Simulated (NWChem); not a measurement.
**C₂HClF₂Ti: energy and gradient calculation**

The run: energy and gradient calculation of C₂HClF₂Ti, SMILES C#[C][Ti]([F])([F])[Cl]. Method and program: HF/def2-SVP, RHF (NWChem 7.3.0).

The geometry comes from this level: PBE0-D4/def2-TZVP.

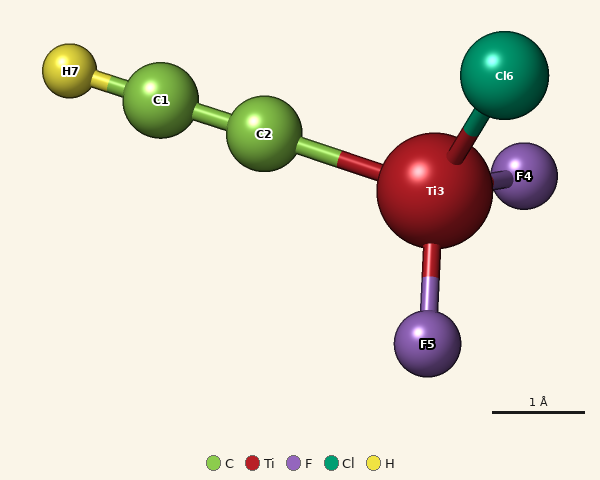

Figure 1. The input geometry (ball-and-stick view, seen at a tilt; atoms are numbered from 1 in the order of the input). Sticks mark near contacts.

### The input
```
start c2hclf2ti
memory stack 880 mb heap 220 mb global 1100 mb
charge 0
geometry units bohr noautosym nocenter noautoz
C      2.41299129    -3.02545153     1.03500300
C      1.03349122    -1.30901329     0.39136228
Ti    -1.23682575     1.50119843    -0.72263127
F     -3.96351157     0.18953953    -1.98931469
F      0.34222940     3.27130489    -2.98860187
Cl    -2.09854086     3.77794047     2.58514534
H      3.62581752    -4.53420886     1.60267673
end
basis spherical bse
C library def2-SVP
Ti library def2-SVP
F library def2-SVP
Cl library def2-SVP
H library def2-SVP
end
scf
thresh 1e-08
maxiter 80
print low
end
task scf gradient
```

Run on 1 thread of Intel Xeon (Granite Rapids), 16 GiB of memory available, shared host.

Launch command:
```bash
nwchem c2hclf2ti.nw > c2hclf2ti.out
```

### The program's output
```
Northwest Computational Chemistry Package (NWChem) 7.3.0
             --------------------------------------------------------

           Job information
           ---------------

    nwchem branch   = 7.3.0
    use scalapack   = T
    input           = c2hclf2ti.nw
    prefix          = c2hclf2ti.
    data base       = ./c2hclf2ti.db
    status          = startup
    nproc           =        1

           Memory information
           ------------------

    heap     =     28835840 doubles =      220.0 Mbytes
    stack    =    115343357 doubles =      880.0 Mbytes
    global   =    144179200 doubles =     1100.0 Mbytes (distinct from heap & stack)
    total    =    288358397 doubles =     2200.0 Mbytes
    verify   = yes
    hardfail = no

           Directory information
           ---------------------

  0 permanent = .
  0 scratch   = .

                                NWChem Input Module
                                -------------------

                             Geometry "geometry" -> ""
                             -------------------------

 Output coordinates in a.u. (scale by  1.000000000 to convert to a.u.)

  No.       Tag          Charge          X              Y              Z
 ---- ---------------- ---------- -------------- -------------- --------------
    1 C                    6.0000     2.41299129    -3.02545153     1.03500300
    2 C                    6.0000     1.03349122    -1.30901329     0.39136228
    3 Ti                  22.0000    -1.23682575     1.50119843    -0.72263127
    4 F                    9.0000    -3.96351157     0.18953953    -1.98931469
    5 F                    9.0000     0.34222940     3.27130489    -2.98860187
    6 Cl                  17.0000    -2.09854086     3.77794047     2.58514534
    7 H                    1.0000     3.62581752    -4.53420886     1.60267673

      Atomic Mass
      -----------

      C                 12.000000
      Ti                45.948000
      F                 18.998400
      Cl                34.968850
      H                  1.007825

 Effective nuclear repulsion energy (a.u.)     420.9633053127

            Nuclear Dipole moment (a.u.)
            ----------------------------
        X                 Y               Z
 ---------------- ---------------- ----------------
   -71.1721880700    97.8579554500    -6.5907977900

            XYZ format geometry
            -------------------
     7
 geometry
 C                     1.27690009    -1.60100012     0.54770004
 C                     0.54690004    -0.69270005     0.20710001
 Ti                   -0.65450005     0.79440006    -0.38240003
 F                    -2.09740015     0.10030001    -1.05270008
 F                     0.18110001     1.73110012    -1.58150012
 Cl                   -1.11050008     1.99920014     1.36800010
 H                     1.91870014    -2.39940017     0.84810006

 ==============================================================================
                                internuclear distances
 ------------------------------------------------------------------------------
       center one      |      center two      | atomic units |       a.u.
 ------------------------------------------------------------------------------
    2 C                |   1 C                |     2.29422  |     2.29422
    3 Ti               |   2 C                |     3.78056  |     3.78056
    4 F                |   3 Ti               |     3.28021  |     3.28021
    5 F                |   3 Ti               |     3.28044  |     3.28044
    6 Cl               |   3 Ti               |     4.10701  |     4.10701
    7 H                |   1 C                |     2.01731  |     2.01731
 ------------------------------------------------------------------------------
                         number of included internuclear distances:          6
 ==============================================================================

 ==============================================================================
                                 internuclear angles
 ------------------------------------------------------------------------------
        center 1       |       center 2       |       center 3       |  degrees
 ------------------------------------------------------------------------------
    2 C                |   1 C                |   7 H                |   179.95
    1 C                |   2 C                |   3 Ti               |   179.14
    2 C                |   3 Ti               |   4 F                |   108.41
    2 C                |   3 Ti               |   5 F                |   108.40
    2 C                |   3 Ti               |   6 Cl               |   107.50
    4 F                |   3 Ti               |   5 F                |   110.44
    4 F                |   3 Ti               |   6 Cl               |   110.99
    5 F                |   3 Ti               |   6 Cl               |   110.99
 ------------------------------------------------------------------------------
                            number of included internuclear angles:          8
 ==============================================================================

                      Basis "ao basis" -> "" (spherical)
                      -----
  [basis functions not shown]

 Summary of "ao basis" -> "" (spherical)
 ------------------------------------------------------------------------------
       Tag                 Description            Shells   Functions and Types
 ---------------- ------------------------------  ------  ---------------------
 C                          def2-SVP                 6       14   3s2p1d
 Ti                         def2-SVP                11       31   5s3p2d1f
 F                          def2-SVP                 6       14   3s2p1d
 Cl                         def2-SVP                 8       18   4s3p1d
 H                          def2-SVP                 3        5   2s1p

                                 NWChem SCF Module
                                 -----------------

  ao basis        = "ao basis"
  functions       =   110
  atoms           =     7
  closed shells   =    35
  open shells     =     0
  charge          =   0.00
  wavefunction    = RHF
  input vectors   = atomic
  output vectors  = ./c2hclf2ti.movecs
  use symmetry    = F
  symmetry adapt  = F

 Forming initial guess at       0.0s

 Starting SCF solution at       0.5s

       Final RHF  results
       ------------------

         Total SCF energy =  -1582.744069685287
      One-electron energy =  -3013.656181147149
      Two-electron energy =   1009.948806149163
 Nuclear repulsion energy =    420.963305312699

        Time for solution =     31.9s

                              NWChem Gradients Module
                              -----------------------

                         RHF ENERGY GRADIENTS

    atom               coordinates                        gradient
                 x          y          z           x          y          z
   1 C       2.412991  -3.025452   1.035003    0.014550  -0.018112   0.006690
   2 C       1.033491  -1.309013   0.391362   -0.014953   0.018700  -0.006623
   3 Ti     -1.236826   1.501198  -0.722631    0.003801   0.000204   0.017366
   4 F      -3.963512   0.189540  -1.989315   -0.011117  -0.005624  -0.004954
   5 F       0.342229   3.271305  -2.988602    0.006793   0.007206  -0.009149
   6 Cl     -2.098541   3.777940   2.585145    0.001137  -0.002639  -0.003253
   7 H       3.625818  -4.534209   1.602677   -0.000211   0.000266  -0.000076

 Task  times  cpu:       38.8s     wall:       38.8s
 Total times  cpu:       38.8s     wall:       38.8s
```

### Results in brief

- outcome: converged
- total energy: −1582.744070 hartree
- basis functions: 110
- largest force: 1.277 eV/Å
- wall time: 40 s
- peak memory: 0.11 GiB
